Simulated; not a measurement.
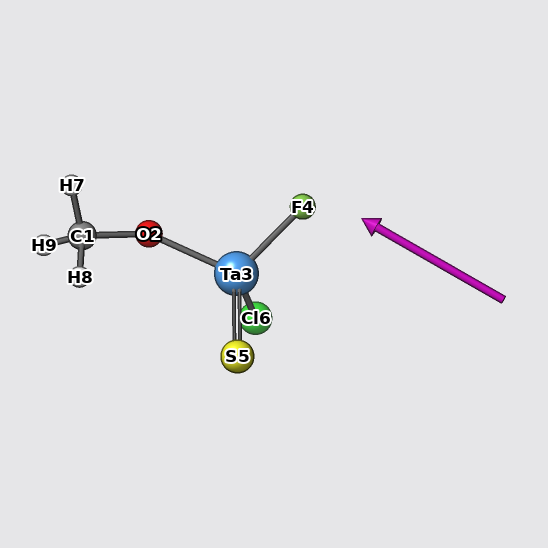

The arrow beside the molecule shows the direction of the dipole moment, from the negative to the positive end (its length means nothing). Charge 0, singlet. The computed structure is the end point of a PBE0-D4/def2-TZVP optimisation. No frequency run is at hand to confirm it as a minimum. Method: RKS PBE0-D4/def2-TZVP, core potentials on Ta.

Q: How large is the dipole moment?

A: 3.46 D; it points from the side of S5 to the side of H7, H9 (the outermost atoms at the two ends).

Cost: the PBE0-D4/def2-TZVP relaxation behind this (9 atoms in its input) took 31 s (wall time) on one NVIDIA H100 GPU, with 2 threads of AMD EPYC 7R13. The host and GPU were shared, so the time is rough. The program was a development build.
